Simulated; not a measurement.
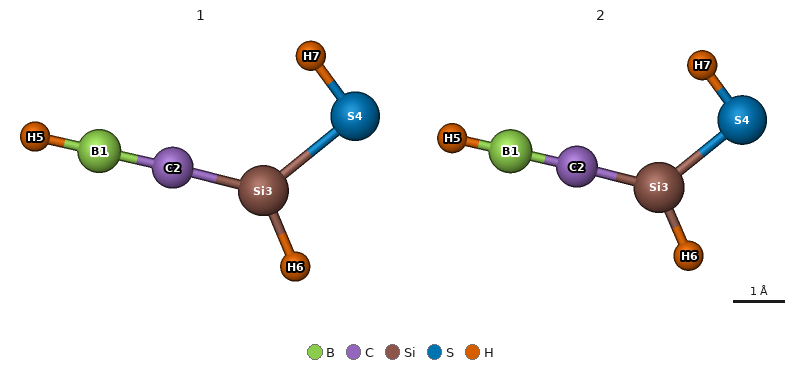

Two geometries of CH3BSSi, drawn at one scale. One is the start of a relaxation, the other its converged end. Style: ball-and-stick. Shown face on.

Method: RKS PBE-D4/def2-SVP. Set-up: force threshold 0.03 eV/Å; at most 250 steps.

Which geometry has the lower energy?

Answer. Structure 2 is the relaxed one. The energy falls by 1.709 eV in 5 geometry steps. Largest force component: 2.6 eV/Å at the start, 0.022 eV/Å at the end. The largest move after the best rigid fit is that of H5, 0.34 Å. Largest moves by element: H 0.34 Å, S 0.27 Å, B 0.22 Å, Si 0.11 Å, C 0.09 Å. Among the contacts that change: Si3–S4 2.348 → 2.128 Å, C2–Si3 1.872 → 1.695 Å, Si3–H6 1.656 → 1.496 Å, S4–H7 1.507 → 1.365 Å. The run took 9 s on 2 threads of Arm Neoverse V1, on a shared host.
